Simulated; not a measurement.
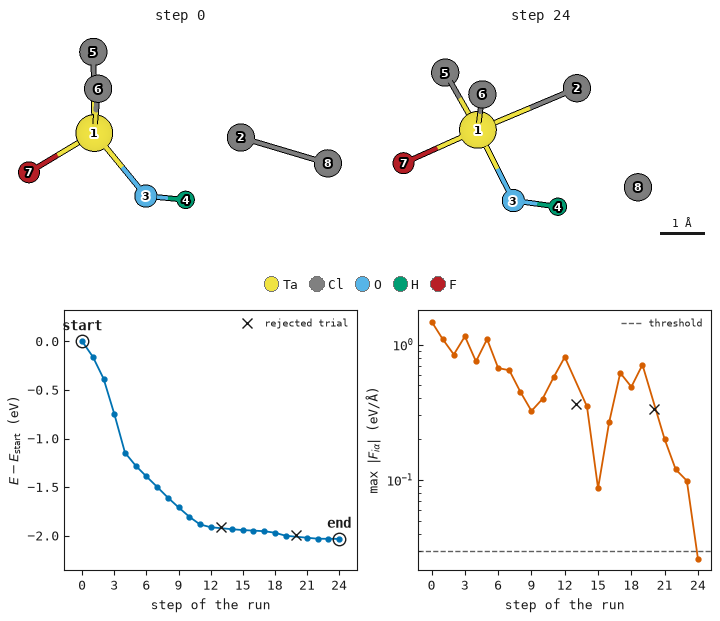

First and last geometry of a relaxation of TaHOCl$_{4}$F (multiplicity 2), with the history of the run. Style: ball-and-stick. Shown at a tilt.

The run was meant to prepare an end point of a later path (reaction) calculation, from a guessed geometry; whether the relaxed structure still is that end point isn't judged here.

Level of theory: UKS PBE/def2-SVP. (collinear spin; force threshold 0.03 eV/Å; at most 50 steps)

> Read the history and describe the run.

It converged. The energy falls by 2.033 eV in 22 accepted moves (24 points after the start). The largest force component goes from 1.5 to 0.026 eV/Å. The line search rejected the trial steps at points 13, 20 of the run, counted from 0. Cl8 moves most after the best rigid fit: 1.51 Å. By element the largest moves are Cl 1.51 Å, O 0.83 Å, F 0.82 Å, H 0.66 Å, Ta 0.59 Å. Some distances before and after: H4–Cl8 3.686 → 1.891 Å, Ta1–Cl2 3.660 → 2.495 Å, Cl2–Cl8 2.085 → 2.668 Å, O3–H4 0.988 → 1.037 Å. New bonds form, among them: Ta1–Cl2 (3.66 → 2.49 Å). Among the angles between lasting bonds that change: Cl6–Ta1–F7 124.9° → 93.3°, Cl5–Ta1–Cl6 100.4° → 121.6°, O3–Ta1–Cl6 101.5° → 117.5°.

Limits of the set-up: the start holds two separate molecules, 2.3 Å apart at their closest, whose relative position is a soft coordinate and is computed without a dispersion correction.

Timing: the PBE/def2-SVP relaxation behind this (8 atoms in its input) took 2.1 min (wall time) on 4 threads of Arm Neoverse V2, with a peak memory of 0.3 GiB. Command: `dft run input.yaml --threads 4 --pin off --max-ram 5120MiB --backend cpu --events-out ev --progress --plain --runs-dir out`. The host was shared, so the time is rough. The program was a development build.
